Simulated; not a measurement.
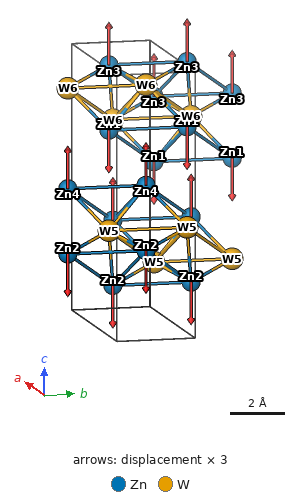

This is a relaxation of crystalline Zn2W (built on the 2H molybdenite_194 type) (coarse preliminary run). The starting structure is drawn; red arrows show the displacements (the part carried along by the change of the cell is left out), magnified 3 times.

A ball-and-stick model of the cell of the calculation, repeated 2 × 2 × 1 with one cell outlined, seen from a free direction.

Case: 2H molybdenite type (P6_3/mmc, No. 194).

The calculation used an electronic-structure code, DFT r2SCAN, scalar-relativistic, plane waves, PAW. Set-up: plane-wave cutoff 500 eV; k-point mesh 6 × 6 × 2; occupations gaussian; smearing width 0.1 eV; no spin polarisation; cell and atoms relaxed; force threshold 0.04 eV/Å; at most 70 steps.

Which element moves most?

Answer. Zinc: up to 0.62 Å, against 0.00 Å for tungsten.

What did the optimiser do to the structure, and how much energy did it gain?

Answer. The largest moves relative to the cell, 0.62 Å, are those of Zn1, Zn2, Zn3 and Zn4. Zn1 goes along −c. W stays in place. The drawn cell changes as follows: a = b 2.910 → 2.793 Å (−4.0 %), c 11.317 → 13.179 Å (+16.5 %); the volume changes by +7.3 %. Among the contacts that change: Zn1–Zn4 3.339 → 2.670 Å, Zn1–W6 2.178 → 2.753 Å, W5–W5 2.910 → 2.793 Å, Zn1–Zn1 2.910 → 2.793 Å. New near contacts form: Zn1–Zn4 (3.34 → 2.67 Å), Zn2–Zn3 (3.34 → 2.67 Å). The space group stays P6_3/mmc (No. 194). Over 7 accepted moves (8 points after the start) the energy falls by 15.220 eV per cell of the calculation. Largest force component: 12 eV/Å at the start, 0.00035 eV/Å at the end. The pressure goes from 97.68 to 0.02 GPa. At 1 point the geometry stayed and the basis and grid were re-selected for the new cell (energy shift of 6.2 meV per cell of the calculation at most each time).

The r2SCAN cell relaxation behind this (6 atoms in its input) took 1.7 min of wall time on one thread of Arm Neoverse V2, with a peak memory of 0.64 GiB. Command: `dft run input.yaml --threads 1 --pin off --max-ram 2560MiB --backend cpu --events-out ev --progress --plain --runs-dir out`. The host was shared with other jobs. The program was a development build.
